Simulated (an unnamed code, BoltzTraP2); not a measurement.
# Band extrema and thermoelectric coefficients of LiLuSe2 (invented, CuAu-ordered zincblende type)

How do electrons and holes move in LiLuSe2 (invented, CuAu-ordered zincblende type)? Find the band edges, their curvature and the transport coefficients against doping.

Main program and level: unnamed code; DFT PBE, scalar-relativistic, plane waves, PAW.

### Step 1. The structure

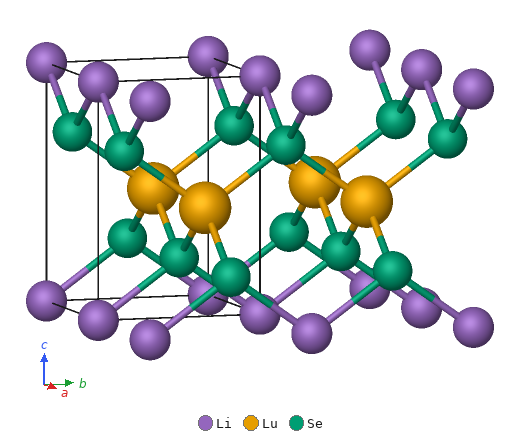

The starting structure, seen slightly off an axis (lithium purple, lutetium orange, selenium teal). 2×2×1 cells are drawn. Some periodic images of atoms are drawn too.

### Step 2. A first look on a coarse mesh

A cheap first run: it tells metal from semiconductor and sets the mesh and the occupations of what follows.

Input file input.yaml:

```yaml
crystal:
  lattice:
    - [4.56879, 0.0, 0.0]
    - [0.0, 4.56879, 0.0]
    - [0.0, 0.0, 6.46124]
  atoms:
    - { symbol: Li, position: [0.0, 0.0, 0.0] }
    - { symbol: Lu, position: [0.5, 0.5, 0.5] }
    - { symbol: Se, position: [0.0, 0.5, 0.25] }
    - { symbol: Se, position: [0.5, 0.0, 0.75] }
kpoints:
  mp_grid: { grid: [4, 4, 4] }
hamiltonian:
  xc: pbe
scf:
  occupations: { method: gaussian, width: 0.1 }
output:
  forces: true
  stress: true
  eigenvalues: true
```

On the command line:

```sh
> dft run input.yaml --threads 2 --pin off --max-ram 5120MiB --backend cpu --events-out ev --progress --plain --runs-dir out
```

Numbers of over 12 decimals in the logs are rounded to 6 here.

What it wrote:

```text
Engine: dft, aarch64-unknown-linux-gnu
Pseudopotentials: kind: paw
Pseudopotential: Li, paw, valence charge 3, recommended cutoff 420 eV (normal), Li.paw
Pseudopotential: Lu, paw, valence charge 25, recommended cutoff 420 eV (normal), Lu.paw
Pseudopotential: Se, paw, valence charge 16, recommended cutoff 420 eV (normal), Se.paw
Functional definition: PBE
  parameter kappa = 0.804
  parameter beta = 0.066725
  exchange = pbe_x(kappa = kappa, mu = beta*pi^2/3)
  correlation = pbe_c(beta = beta)
Crystal: 4 atoms, lattice volume = 134.871 Å³
Basis set: ecut = 420 eV, 2661 PW (Γ), exchange–correlation on 64×64×90 points (8 copies of the dense FFT grid, shifted against one another)
Bands: 36, of which v1, the nominal top of the filled ones, is band 30 counted from 1 (29 counted from 0)
Symmetry: 8 space group operations
Space group: P-4m2 (ITA 115), of the structure as read, at distance tolerance 5.1e-5 Å
k-points: 18 of 64 (time reversal used)
Non-local potential: Li, projectors of the file, l = 0: 3, l = 1: 2, l = 2: 1
Non-local potential: Lu, projectors of the file, l = 0: 3, l = 1: 2, l = 2: 2, l = 3: 3
Non-local potential: Se, projectors of the file, l = 0: 2, l = 1: 2, l = 2: 3, l = 3: 1
PAW form: soft (Blöchl's): semilocal exchange-correlation on the pseudo side does not see the compensation charge
PAW one-centre angular grid: Li, 110 points (default); XC on 64 Gauss nodes
PAW one-centre angular grid: Lu, 590 points (default); XC on 64 Gauss nodes
PAW one-centre angular grid: Se, 590 points (default); XC on 64 Gauss nodes
Initial density: superposition of atomic densities (neutral atoms: chi_scale 0, normalization atom), corrected by the library's trained network
Initial wavefunctions: pseudopotential atomic-orbital guess
Functional: x = pbe(κ = 0.804, μ = 0.219515), c = pbe(β = 0.066725)
SCF iter   1: F=—  HF=-25880.836517 eV  |F-HF|=—  |Δ(HF+E_count)|=         —  Δρ=1.13e-3  dr2=3.09e-3  ethr=1.77e-3  ⟨swp⟩=5.9  Hψ=2683  notcnv=0
preconditioner: auto → Resta (q_TF=auto, 2.384 Å⁻¹)  ε∞=5.5  [insulator: Δε(μ)=2.621 eV  Ē_g=8.282 eV  σ=0.100 eV  W_gap=1.00  n_scr=36 (ndim 8)  ℏωp=17.5 eV  f_vac=0.241  D(μ)=0.00/eV (n_scr^D=0)  ε∞_Penn≈5.5]
SCF iter   2: F=—  HF=-25880.834174 eV  |F-HF|=—  |Δ(HF+E_count)|=   2.34e-3  Δρ=6.79e-4  dr2=9.16e-4  ethr=5.16e-6  ⟨swp⟩=2.9  Hψ=1494  notcnv=0
SCF iter   3: F=—  HF=-25880.834052 eV  |F-HF|=—  |Δ(HF+E_count)|=   1.22e-4  Δρ=4.44e-4  dr2=2.87e-4  ethr=1.53e-6  ⟨swp⟩=2.1  Hψ=1161  notcnv=0
SCF iter   4: F=—  HF=-25880.834105 eV  |F-HF|=—  |Δ(HF+E_count)|=   5.33e-5  Δρ=2.03e-4  dr2=6.71e-5  ethr=4.79e-7  ⟨swp⟩=2.0  Hψ=921  notcnv=0
SCF iter   5: F=—  HF=-25880.834117 eV  |F-HF|=—  |Δ(HF+E_count)|=   1.16e-5  Δρ=5.92e-5  dr2=7.92e-6  ethr=1.12e-7  ⟨swp⟩=2.0  Hψ=1093  notcnv=0
SCF iter   6: F=—  HF=-25880.834124 eV  |F-HF|=—  |Δ(HF+E_count)|=   7.20e-6  Δρ=2.23e-5  dr2=1.02e-6  ethr=1.32e-8  ⟨swp⟩=2.4  Hψ=1078  notcnv=0
SCF iter   7: F=—  HF=-25880.834125 eV  |F-HF|=—  |Δ(HF+E_count)|=   8.99e-7  Δρ=9.45e-6  dr2=1.61e-7  ethr=1.70e-9  ⟨swp⟩=2.1  Hψ=1144  notcnv=0
SCF iter   8: F=-25880.834125 eV  HF=-25880.834125 eV  |F-HF|=1.07e-8  |Δ(HF+E_count)|=   3.05e-7  Δρ=3.08e-6  dr2=1.49e-8  ethr=1.67e-10  ⟨swp⟩=11.3  Hψ=4081  notcnv=0
SCF 1 converged in 8 iterations: F = -25880.834125 eV  dr2 = 1.49e-8
  greatest PAW one-centre occupation: 1.000 electrons in one spin orbital (limit 2), on the Se atom at site 3 (counted from 0), in its partial waves of l = 2
SCF converged after 8 iterations
Free energy (F): -25880.834125 eV
Harris-Foulkes:  -25880.834125 eV  (|F-HF|=1.07e-8)
Internal energy: -25880.834125 eV  (E = F + TS)
E sigma→0 (E₀):  -25880.834125 eV
Fermi energy:    4.787936 eV
--- Per-component energies (eV) ---
  E_band       = -1171.244038
  E_kinetic    = 670.370797
  E_local      = -14938.473022  (includes V_loc(G=0)·N_el)
  E_nonlocal   = -649.000297
  E_hartree    = 6715.530871
  E_xc         = -435.309441
  E_vxc        = -465.594597  (∫ρ·V_xc dr)
  E_paw        = -11216.758166  (= ΣΔE_a)
  E_vpaw       = 780.397308  (= ΣTr[D̂ρ^β])
  E_aug_tail   = -0.001072  (compensation charges beyond the density's cutoff)
  E_ewald      = -6027.193795
  E_smearing   = -0.000000  (= −TS)
  E_closure    = -0.000000  (closes the sum)
  Σ components = -25880.834125   (vs F -25880.834125, Δ=0.00e0)
--- Forces (eV/Å), atoms counted from 1 ---
  atom   1  Li    -0.00000000     0.00000000     0.00000000
  atom   2  Lu    -0.00000000     0.00000000     0.00000000
  atom   3  Se    -0.00000000     0.00000000     0.43296570
  atom   4  Se     0.00000000     0.00000000    -0.43296570
  max |Σ_I F_I| component: 2.19e-17 eV/Å
--- Stress (GPa, compression-positive) ---
       -4.510742       0.000000      -0.000000
        0.000000      -4.510742       0.000000
       -0.000000       0.000000      -4.327792
  P = ⅓ Tr σ = -4.4498 GPa (-44.498 kbar)
--- Band table (eV; the first three rows and the last of 18) ---
  k-point 0: bands = [... 26 lower, 2.5587, 2.9251, 3.3596, 3.3596, 6.0988, 7.0209, 7.1665, 7.7107, ... 2 higher]
  k-point 1: bands = [... 26 lower, 2.5161, 2.5995, 3.4192, 3.4192, 6.4276, 7.3625, 7.4607, 7.7162, ... 2 higher]
  k-point 2: bands = [... 26 lower, 2.4782, 2.4782, 3.4744, 3.4744, 6.6677, 7.7218, 7.8845, 8.1126, ... 2 higher]
  k-point 17: bands = [... 26 lower, 2.2930, 2.7212, 2.8623, 2.8623, 6.6770, 6.6770, 7.7855, 7.9094, ... 2 higher]
```

Elapsed: 3.6 s, on 2 threads of Arm Neoverse V2, shared host; peak memory 0.38 GiB; 7.1 s of CPU time.

A gap read on the k-mesh alone can miss the band edges.

Numbers from this step:

```
free energy                         : -25880.8341 eV
pressure                            : -4.450 GPa
energy per atom                     : -6470.2085 eV
volume per atom                     : 33.72 Å³
VBM k                               : 0, 0, -0.5
CBM k                               : 0, 0, 0
gap on the ground-state mesh        : 2.624 eV
direct gap on the ground-state mesh : 2.739 eV
```

Force by atom:

| atom | x (eV/Å) | y (eV/Å) | z (eV/Å) | size |
| --- | --- | --- | --- | --- |
| Li1 | 0.000 | 0.000 | 0.000 | 0.000 |
| Lu2 | 0.000 | 0.000 | 0.000 | 0.000 |
| Se3 | 0.000 | 0.000 | 0.433 | 0.433 |
| Se4 | 0.000 | 0.000 | -0.433 | 0.433 |

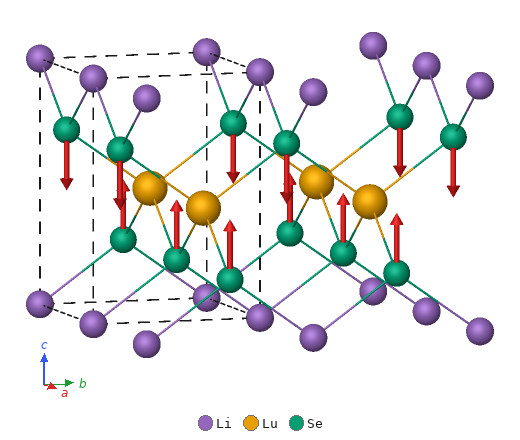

Force as arrows, the longest 0.433 eV/Å. 2×2×1 cells are drawn. Some periodic images of atoms are drawn too.

The cell starts stretched (-4.4 GPa), and the mesh shows a gap of 2.62 eV.

### Step 3. Relaxation

Gaps and masses hang on the geometry, which is therefore relaxed at this level first.

input.yaml, the sections that differ from step 2:

```yaml
kpoints:
  mp_grid: { grid: [6, 6, 4] }
scf:
  occupations: { method: gaussian, width: 0.02 }
relax:
  adjacent_minimum: "off"
  f_tol: 0.005
  max_steps: 80
  cell: { stress_tol: 0.05 }
# crystal, hamiltonian, output: as in step 2
```

What it wrote:

```text
[...]
Crystal: 4 atoms, lattice volume = 134.871 Å³
Basis set: ecut = 420 eV, 2661 PW (Γ), exchange–correlation on 64×64×90 points (8 copies of the dense FFT grid, shifted against one another)
Bands: 36, of which v1, the nominal top of the filled ones, is band 30 counted from 1 (29 counted from 0)
Symmetry: 8 space group operations
[...]
k-points: 30 of 144 (time reversal used)
[...]
SCF iter   1: F=—  HF=-25880.838227 eV  |F-HF|=—  |Δ(HF+E_count)|=         —  Δρ=1.13e-3  dr2=3.16e-3  ethr=1.77e-3  ⟨swp⟩=6.8  Hψ=4773  notcnv=0
[...]
SCF iter   8: F=-25880.836206 eV  HF=-25880.836206 eV  |F-HF|=3.26e-9  |Δ(HF+E_count)|=   2.60e-7  Δρ=2.62e-6  dr2=1.08e-8  ethr=1.67e-10  ⟨swp⟩=11.0  Hψ=6200  notcnv=0
SCF 1 converged in 8 iterations: F = -25880.836206 eV  dr2 = 1.08e-8
[...]
relax step   1: F+E_penalty+E_count = -25880.83620588 eV  Δ(F+E_penalty+E_count) = +0.000e0 eV  max|allowed force component| = 4.327e-1 eV/Å  Δτ_max = 0.0000 Å  P = -4.455 GPa  Ω = 134.871 Å³  (8 SCF iters, dr2 threshold 1.00e-7 eV, accepted)
Crystal: 4 atoms, lattice volume = 116.602 Å³
Basis set: ecut = 420 eV, 2277 PW (Γ), exchange–correlation on 64×64×90 points (8 copies of the dense FFT grid, shifted against one another)
[...]
iter 1 solved again at ethr=7.45e-4 eV; its pass at ethr=3.10e-3 eV (dr2=4.47e-1 eV) is discarded
[...]
SCF iter   9: F=-25881.020920 eV  HF=-25881.020920 eV  |F-HF|=1.78e-7  |Δ(HF+E_count)|=   2.77e-6  Δρ=1.31e-5  dr2=1.76e-7  ethr=6.67e-10  ⟨swp⟩=13.5  Hψ=7234  notcnv=0
SCF 2 converged in 9 iterations: F = -25881.020920 eV  dr2 = 1.76e-7
relax step   2: F+E_penalty+E_count = -25881.02091969 eV  Δ(F+E_penalty+E_count) = -1.847e-1 eV  max|allowed force component| = 8.856e-1 eV/Å  Δτ_max = 0.0855 Å  P = +1.601 GPa  Ω = 116.602 Å³  energy of the carried Pulay correction = +1.895e-3 eV  (9 SCF iters, dr2 threshold 4.00e-7 eV, accepted)
Crystal: 4 atoms, lattice volume = 112.329 Å³
Basis set: ecut = 420 eV, 2173 PW (Γ), exchange–correlation on 64×64×90 points (8 copies of the dense FFT grid, shifted against one another)
[...]
SCF iter   9: F=-25881.124318 eV  HF=-25881.124318 eV  |F-HF|=4.76e-8  |Δ(HF+E_count)|=   3.60e-7  Δρ=8.92e-6  dr2=9.14e-8  ethr=6.67e-10  ⟨swp⟩=11.0  Hψ=6046  notcnv=0
SCF 3 converged in 9 iterations: F = -25881.124318 eV  dr2 = 9.14e-8
relax step   3: F+E_penalty+E_count = -25881.12431808 eV  Δ(F+E_penalty+E_count) = -1.034e-1 eV  max|allowed force component| = 2.305e-1 eV/Å  Δτ_max = 0.1946 Å  P = +0.103 GPa  Ω = 112.329 Å³  energy of the carried Pulay correction = +2.378e-3 eV  (9 SCF iters, dr2 threshold 4.00e-7 eV, accepted)
[...]
relax step   4: F+E_penalty+E_count = -25881.13534660 eV  Δ(F+E_penalty+E_count) = -1.103e-2 eV  max|allowed force component| = 6.854e-3 eV/Å  Δτ_max = 0.0510 Å  P = -0.145 GPa  Ω = 114.946 Å³  energy of the carried Pulay correction = +2.080e-3 eV  (7 SCF iters, dr2 threshold 4.00e-7 eV, accepted)
[...]
relax step   5: F+E_penalty+E_count = -25881.13591941 eV  Δ(F+E_penalty+E_count) = -5.728e-4 eV  max|allowed force component| = 8.139e-3 eV/Å  Δτ_max = 0.0052 Å  P = +0.017 GPa  Ω = 114.303 Å³  energy of the carried Pulay correction = +2.153e-3 eV  (6 SCF iters, dr2 threshold 1.20e-7 eV, accepted)
[...]
relax step   6: F+E_penalty+E_count = -25881.13609205 eV  Δ(F+E_penalty+E_count) = -1.726e-4 eV  max|allowed force component| = 2.074e-3 eV/Å  Δτ_max = 0.0020 Å  P = +0.005 GPa  Ω = 114.248 Å³  energy of the carried Pulay correction = +2.159e-3 eV  (7 SCF iters, dr2 threshold 4.14e-9 eV, accepted)
[...]
relax step   7: F+E_penalty+E_count = -25881.13617866 eV  Δ(F+E_penalty+E_count) = -8.661e-5 eV  max|allowed force component| = 1.691e-4 eV/Å  Δτ_max = 0.0018 Å  P = +0.001 GPa  Ω = 114.182 Å³  energy of the carried Pulay correction = +2.167e-3 eV  (10 SCF iters, accepted)
Basis set: ecut = 420 eV, 2229 PW (Γ), exchange–correlation on 60×60×90 points (8 copies of the dense FFT grid, shifted against one another)
[...]
SCF iter   7: F=-25881.134589 eV  HF=-25881.134589 eV  |F-HF|=0.00e0  |Δ(HF+E_count)|=  2.84e-10  Δρ=1.86e-7  dr2=1.62e-11  ethr=1.00e-12  ⟨swp⟩=5.2  Hψ=6447  notcnv=0
SCF 8 converged in 7 iterations: F = -25881.134589 eV  dr2 = 1.62e-11
relax step   8: F+E_penalty+E_count = -25881.13458911 eV  Δ(F+E_penalty+E_count) = +1.590e-3 eV  max|allowed force component| = 5.918e-4 eV/Å  Δτ_max = 0.0000 Å  P = -0.008 GPa  Ω = 114.182 Å³  stress off target by 9.40e-3 GPa  SCF on the basis re-selected at this cell (its energy is not comparable with the rows above)  (7 SCF iters)
basis re-selected at this cell: Δ(F+E_penalty+E_count) = +1.590e-3 eV, ΔP = -0.009 GPa vs the last step (what re-selecting the basis moved, of the pressure what is left beyond the Pulay correction that the steps carried, after the strain that the cell walked since its last selection, with what the two solves' SCF thresholds leave and, on support functions, any second-order correction that the steps lacked; it is no measure of the basis error at this ecutwfc). The dense FFT grid was sized anew with the basis: this SCF ran on 30×30×45 points, the steps before it on 32×32×45, so part of this shift can come from that change (see relax.cell in the input reference). [rest of the remark cut]
SCF converged after 7 iterations
Free energy (F): -25881.134589 eV
[...]
Internal energy: -25881.134589 eV  (E = F + TS)
E sigma→0 (E₀):  -25881.134589 eV
Fermi energy:    6.426903 eV
[...]
--- Forces (eV/Å), atoms counted from 1 ---
  atom   1  Li    -0.00000000     0.00000000     0.00000000
  atom   2  Lu    -0.00000000     0.00000000     0.00000000
  atom   3  Se     0.00000000    -0.00000000    -0.00059176
  atom   4  Se     0.00000000    -0.00000000     0.00059176
  max |Σ_I F_I| component: 1.93e-16 eV/Å
--- Stress (GPa, compression-positive) ---
       -0.006693       0.000000      -0.000000
        0.000000      -0.006693       0.000000
       -0.000000       0.000000      -0.009405
  P = ⅓ Tr σ = -0.0076 GPa (-0.076 kbar)
--- Band table (eV; the first three rows and the last of 30) ---
  k-point 0: bands = [... 26 lower, 3.9873, 4.3814, 4.7101, 4.7101, 8.0817, 8.3823, 8.8563, 9.5313, ... 2 higher]
  k-point 1: bands = [... 26 lower, 3.8877, 3.9828, 4.8416, 4.8416, 8.2063, 9.1147, 9.2167, 9.5418, ... 2 higher]
  k-point 2: bands = [... 26 lower, 3.8096, 3.8096, 4.9526, 4.9526, 8.4182, 9.5523, 9.6612, 10.0313, ... 2 higher]
  k-point 29: bands = [... 26 lower, 3.6042, 3.9255, 4.2190, 4.2190, 8.2773, 8.2773, 9.7074, 9.7392, ... 2 higher]
--- Relaxed structure (7 steps of the walk, 7 accepted, 1 SCFs on fresh bases) ---
  F+E_penalty+E_count = -25881.13458911 eV   max|allowed force component| = 5.918e-4 eV/Å   (the final SCF, on the basis selected at the relaxed cell)
  cell:  # Å, volume = 114.1819 Å³
    - [4.354818, 0.0, 0]
    - [0.0, 4.354818, 0.0]
    - [0, 0.0, 6.020841]
  atoms:
    - { symbol: Li, position: [0, 0.0, -4.698426436658308e-19] }
    - { symbol: Lu, position: [0.500000, 0.500000, 0.500000] }
    - { symbol: Se, position: [0, 0.500000, 0.239618] }
    - { symbol: Se, position: [0.500000, 0.0, 0.760382] }
```

The job ended after 64 s (2 threads; peak memory 0.45 GiB; 2.1 min of CPU time).

Relaxation path:

| step | energy less that of the first step (eV) | largest force component (eV/Å) | pressure (GPa) | volume (Å³) |
| --- | --- | --- | --- | --- |
| 1 | 0.0000 | 0.4327 | -4.46 | 134.87 |
| 2 | -0.1847 | 0.8856 | 1.60 | 116.60 |
| 3 | -0.2881 | 0.2305 | 0.10 | 112.33 |
| 4 | -0.2991 | 0.0069 | -0.14 | 114.95 |
| 5 | -0.2997 | 0.0081 | 0.02 | 114.30 |
| 6 | -0.2999 | 0.0021 | 0.01 | 114.25 |
| 7 | -0.3000 | 0.0002 | 0.00 | 114.18 |
| 8* | -0.2984 | 0.0006 | -0.01 | 114.18 |

Relaxation steps marked * repeat the geometry before them on a plane-wave basis chosen anew for their cell, so energy and pressure can jump there.

Forces are held to the 8 operations that the run works with; a distortion that breaks them can't arise in this run.

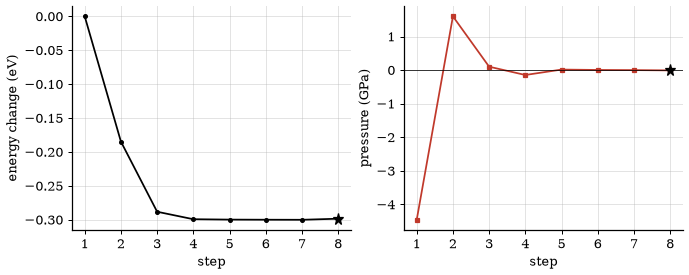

Energy and pressure along the relaxation. Stars mark steps on a basis chosen anew.

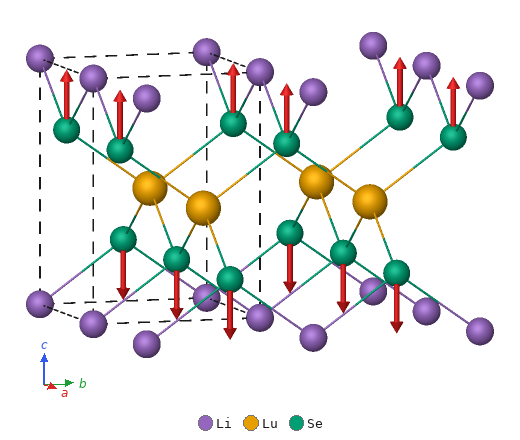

Displacements in the relaxation, exaggerated, measured against the changing cell; the longest in the cell stands for 0.06 Å. 2×2×1 cells are drawn. Some periodic images of atoms are drawn too.

```csv
"conventional cell, symmetrised",before,after,change
a (Å),4.569,4.355,-4.7 %
b (Å),4.569,4.355,-4.7 %
c (Å),6.461,6.021,-6.8 %
volume (Å³/atom),33.72,28.55,-15.3 %
```

The atoms that moved most (Å, as changes of fractional coordinates times the final cell):

| atom | dx | dy | dz | length |
| --- | --- | --- | --- | --- |
| Se4 | 0.000 | 0.000 | 0.063 | 0.063 |
| Se3 | 0.000 | 0.000 | -0.063 | 0.063 |

This step gave:

* free energy: -25881.1346 eV
* pressure: -0.007597 GPa
* energy per atom: -6470.2836 eV
* volume per atom: 28.55 Å³
* CBM k: -0.5, -0.5, 0
* gap on the ground-state mesh: 2.949 eV
* direct gap on the ground-state mesh: 3.365 eV

The relaxation ends with a largest force component of 5.9e-4 eV/Å and a pressure of -0.01 GPa.

### Step 4. Relaxing the structure

This relaxation starts from the cell in which the run before ended, with a plane-wave basis chosen for that cell.

input.yaml, the sections that differ from step 3:

```yaml
crystal:
  lattice:
    - [4.3548180524, 0.0, 0.0]
    - [0.0, 4.3548180524, 0.0]
    - [0.0, 0.0, 6.0208411233]
  atoms:
    - { symbol: Li, position: [0.0, 0.0, 0.0] }
    - { symbol: Lu, position: [0.5, 0.5, 0.5] }
    - { symbol: Se, position: [0.0, 0.5, 0.2396181937] }
    - { symbol: Se, position: [0.5, 0.0, 0.7603818063] }
# kpoints, hamiltonian, scf, output, relax: as in step 3
```

What it wrote:

```text
[...]
Crystal: 4 atoms, lattice volume = 114.182 Å³
Basis set: ecut = 420 eV, 2229 PW (Γ), exchange–correlation on 60×60×90 points (8 copies of the dense FFT grid, shifted against one another)
Bands: 36, of which v1, the nominal top of the filled ones, is band 30 counted from 1 (29 counted from 0)
Symmetry: 8 space group operations
[...]
k-points: 30 of 144 (time reversal used)
[...]
--- Relaxed structure (1 steps of the walk, 1 accepted, 1 SCFs on fresh bases) ---
[...]
cell:  # Å, volume = 114.1819 Å³
    - [4.3548180524, 0.0, 0.0]
    - [0.0, 4.3548180524, 0.0]
    - [0.0, 0.0, 6.0208411233]
  atoms:
    - { symbol: Li, position: [0.0, 0.0, 0.0] }
    - { symbol: Lu, position: [0.500000, 0.500000, 0.500000] }
    - { symbol: Se, position: [0.0, 0.500000, 0.239618] }
    - { symbol: Se, position: [0.500000, 0.0, 0.760382] }
[key lines of the parts left out:]
SCF converged after 7 iterations
Free energy (F): -25881.134589 eV
Fermi energy:    6.426904 eV
P = ⅓ Tr σ = -0.0076 GPa (-0.076 kbar)
```

Elapsed: 13 s, on 2 threads; peak memory 0.42 GiB; 26 s of CPU time.

Little changed from the start: no atom moved by 0.005 Å and no cell edge by 0.1 %.

Numbers from this step:

```yaml
pressure: -0.007596 GPa
```

### Step 5. Tight relaxation

The runs that follow take small differences, which need a base closer to rest than an ordinary relaxation gives.

Edit input.yaml of step 4 so:

```diff
@@ -15,3 +15,3 @@
 scf:
-  occupations: { method: gaussian, width: 0.02 }
+  occupations: { method: fixed }
 output:
@@ -22,4 +22,4 @@
   adjacent_minimum: "off"
-  f_tol: 0.005
-  max_steps: 80
-  cell: { stress_tol: 0.05 }
+  f_tol: 0.001
+  max_steps: 60
+  cell: { stress_tol: 0.01 }
```

What it wrote:

```text
[...]
Crystal: 4 atoms, lattice volume = 114.182 Å³
Basis set: ecut = 420 eV, 2229 PW (Γ), exchange–correlation on 60×60×90 points (8 copies of the dense FFT grid, shifted against one another)
Bands: 36, of which v1, the nominal top of the filled ones, is band 30 counted from 1 (29 counted from 0)
Symmetry: 8 space group operations
[...]
k-points: 30 of 144 (time reversal used)
[...]
--- Relaxed structure (1 steps of the walk, 1 accepted, 1 SCFs on fresh bases) ---
[...]
cell:  # Å, volume = 114.1819 Å³
    - [4.3548180524, 0.0, 0.0]
    - [0.0, 4.3548180524, 0.0]
    - [0.0, 0.0, 6.0208411233]
  atoms:
    - { symbol: Li, position: [0.0, 0.0, 0.0] }
    - { symbol: Lu, position: [0.500000, 0.500000, 0.500000] }
    - { symbol: Se, position: [0.0, 0.500000, 0.239618] }
    - { symbol: Se, position: [0.500000, 0.0, 0.760382] }
[key lines of the parts left out:]
SCF converged after 8 iterations
Free energy (F): -25881.134589 eV
Fermi energy:    4.952617 eV
P = ⅓ Tr σ = -0.0076 GPa (-0.076 kbar)
```

The job ended after 14 s (2 threads; peak memory 0.42 GiB).

Little changed from the start: no atom moved by 0.005 Å and no cell edge by 0.1 %.

(Part 1 of 3 ends here.)

[Launcher and loader lines and one remark on files are left out of these logs.]

[Logs are printed without paths, hosts, clocks, repeated set-up lines and the standing remarks that a program may print on its own settings, such as how far it seeks lower states.]

[Hosts, paths, dates, database ids (printed as entryN), source tags and the programs' standing remarks are cut or masked in the printed files.]
